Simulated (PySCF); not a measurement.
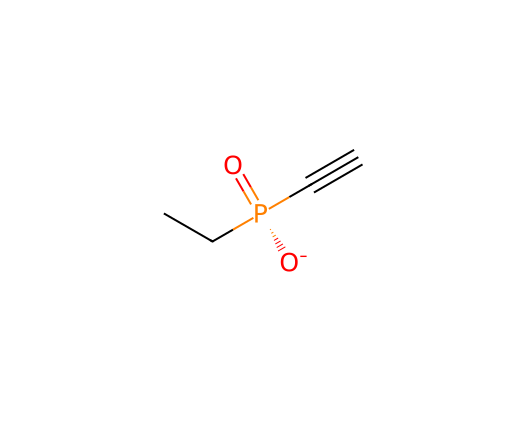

The species has charge −1 and is a spin singlet. Computed geometry: GFN2-xTB optimisation. No frequency run is at hand to confirm it as a minimum. Method: ωB97X-D/def2-SVPD, gas phase (PySCF 2.14.0).

**Give the HOMO energy (Kohn–Sham orbital) at this level.**

−4.43 eV.

**Give the mean static polarisability at this level.**

82.4 bohr³.

The geometry is semi-empirical. Around P such bond lengths and angles can be off by a tenth of an ångström or more and by several degrees, and values that hang on the shape move with them.

Run time: the TDDFT wB97X-D/def2-SVPD run behind this (13 atoms in its input) took 35 s of wall time on one thread of Arm Neoverse V1, with a peak memory of 0.84 GiB. The host was shared with other jobs, which can slow a run.
